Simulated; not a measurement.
Input of the run:

```
crystal:
  lattice:
    - [0.0, 2.9504988144, 2.9504988144]
    - [2.9504988144, 0.0, 2.9504988144]
    - [2.9504988144, 2.9504988144, 0.0]
  atoms:
    - { symbol: Cm, position: [0.5, 0.5, 0.5], spin: 7.0 }
    - { symbol: As, position: [0.0, 0.0, 0.0] }
basis:
  ecutwfc: 420
  ecutrho_ratio: 4
kpoints:
  mp_grid: { grid: [8, 8, 8] }
hamiltonian:
  xc: pbesol
  hubbard:
    sites: [{ species: Cm, l: f, u_eff: self-consistent, starting_u: 4.0 }]
    lr: { qmesh: [2, 2, 2], max_cycles: 8 }
scf:
  occupations: { method: gaussian, width: 0.05 }
output:
  forces: true
  stress: true
  eigenvalues: true
  populations: true
  hubbard: { sites: [{ species: Cm, l: f }] }
  dos: { projected: true, de: 0.02 }
  write_density: true
  write_potential: true
  elf: true
  volumetric_format: npy
magnetization:
  spin_polarized: true
checkpoint:
  read: start.run
  write: ck
  compress: false
  write_wavefunctions: false
  write_every: 100000
```

Command:
```bash
dft run input.yaml --threads 4 --pin off --max-ram 6144MiB --backend cpu --events-out ev --progress --plain --runs-dir out
```

What will the density of states look like?

It is a metal. The density of states at the Fermi level is about 0.15 per eV and cell (mean within 0.25 eV), or 0.074 per atom. By projected weight, the states within 0.3 eV of the Fermi level are As 4p (55 %) and Cm 6d (40 %). At the Fermi level spin up gives about 0.13 and spin down about 0.019 states per eV, a polarisation (up − down)/(up + down) of about 0.7. The two spin channels differ: the cell has a net moment of 7.0 μB, with spin up in the majority.

The run may have settled in a state above the lowest, so this need not be the ground state. Spin-orbit coupling is left out, which matters for Cm.

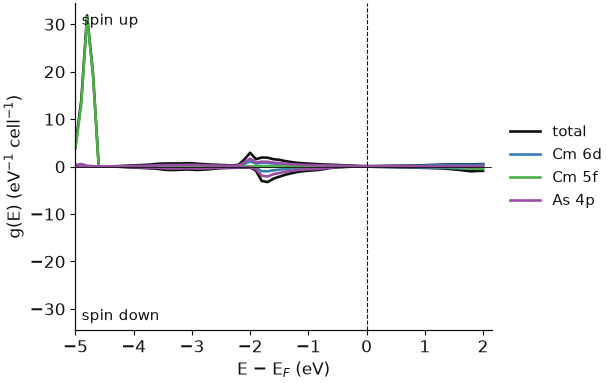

Density of states. Energies are counted from the Fermi level. The partial curves are projected on Löwdin-orthogonalised atomic shells. Spin-down states are drawn negative.

Cost: the run behind this (2 atoms in its input) took 24 s on 4 threads of Intel Xeon 6975P-C (Granite Rapids), with a peak memory of 0.73 GiB. The host was shared, and the program was a development build.
